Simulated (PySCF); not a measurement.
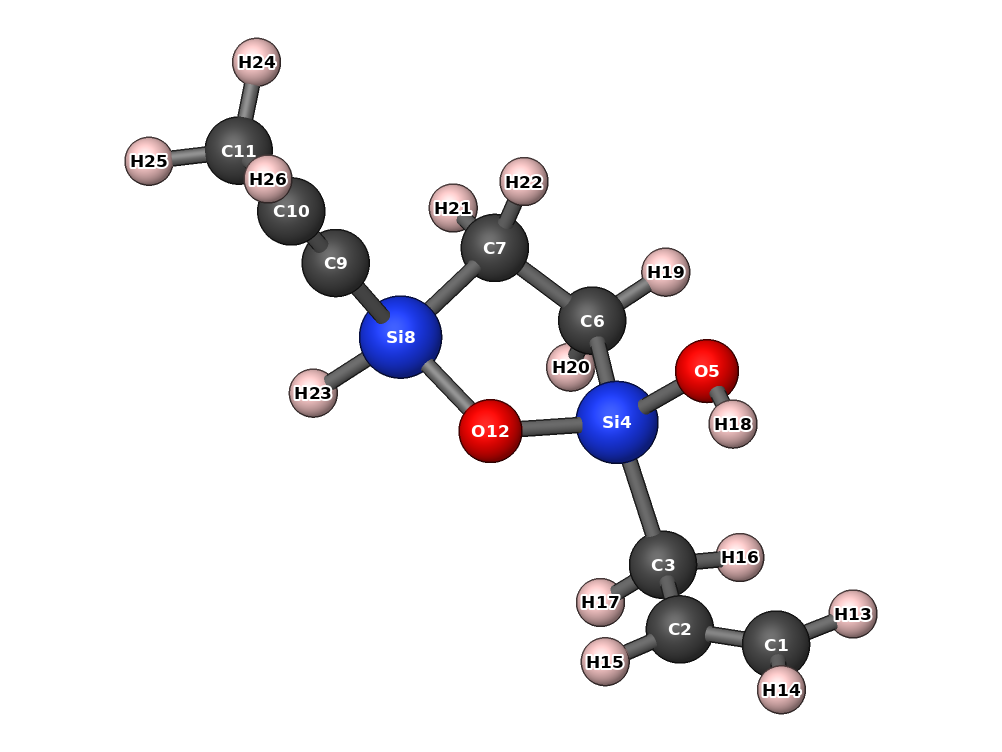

Computed geometry: PBE0-D3(BJ)/def2-SVP optimisation. No frequency run is at hand to confirm it as a minimum. Method: GIAO PBE0/pcSseg-1 NMR shielding, non-relativistic, gas phase (PySCF 2.14.0). Principal shieldings σ11 ≤ σ22 ≤ σ33, span Ω = σ33 − σ11, skew κ = 3(σiso − σ22)/Ω.

Question: Which Si atom has the most anisotropic shielding?

Answer: Si8, with a span of 102 ppm.

Give the shielding tensors of the Si atoms.

| atom | σ11 | σ22 | σ33 | σiso | Ω | κ |
| --- | --- | --- | --- | --- | --- | --- |
| Si4 | 332.0 | 346.7 | 370.5 | 349.7 | 38.5 | 0.24 |
| Si8 | 322.9 | 365.6 | 425.0 | 371.2 | 102.1 | 0.16 |

Shieldings and span in ppm.

Cost: the PBE0/pcSseg-1 NMR shielding run behind this (26 atoms in its input) took 2 min (wall time) on 2 threads of Intel Xeon Platinum 8175M, with a peak memory of 2.6 GiB. The host was shared, so the time is rough.
